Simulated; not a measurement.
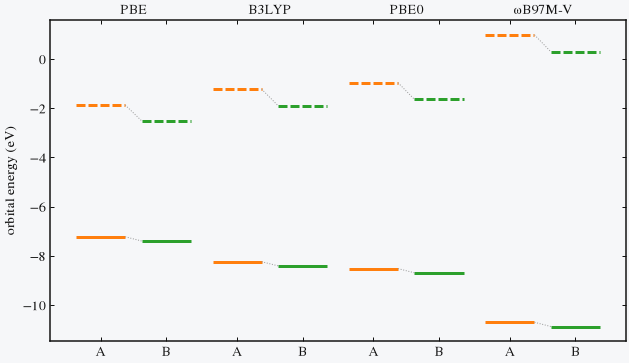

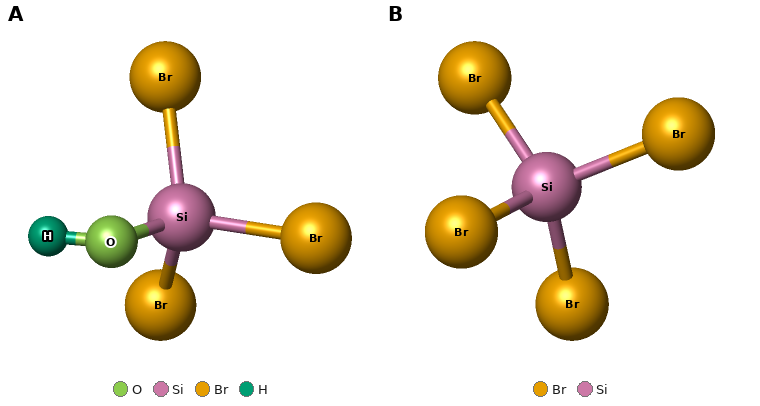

One change: A, SiHOBr₃ (SMILES O[Si](Br)(Br)Br), becomes B, SiBr₄ (SMILES Br[Si](Br)(Br)Br). OH on Si is replaced by Br. HOMO (solid) and LUMO (dashed) computed in def2-TZVPP at PBE0-D4/def2-TZVP geometries, both minima by their frequencies, gas phase. Empty levels above zero depend strongly on the basis.

> What does the change do to HOMO and LUMO?

PBE: the HOMO falls by 0.17 eV, the LUMO falls by 0.64 eV, and the separation goes from 5.36 to 4.89 eV. B3LYP: the HOMO falls by 0.17 eV, the LUMO falls by 0.67 eV, and the separation goes from 7.02 to 6.51 eV. PBE0: the HOMO falls by 0.17 eV, the LUMO falls by 0.68 eV, and the separation goes from 7.55 to 7.05 eV. ωB97M-V: the HOMO falls by 0.17 eV, the LUMO falls by 0.69 eV, and the separation goes from 11.68 to 11.17 eV.

> Do the functionals agree on the effect?

They agree on the direction for both levels; the HOMO shift lies between −0.17 and −0.17 eV and the LUMO shift between −0.69 and −0.64 eV, while the separations themselves differ by up to 6.3 eV between functionals.
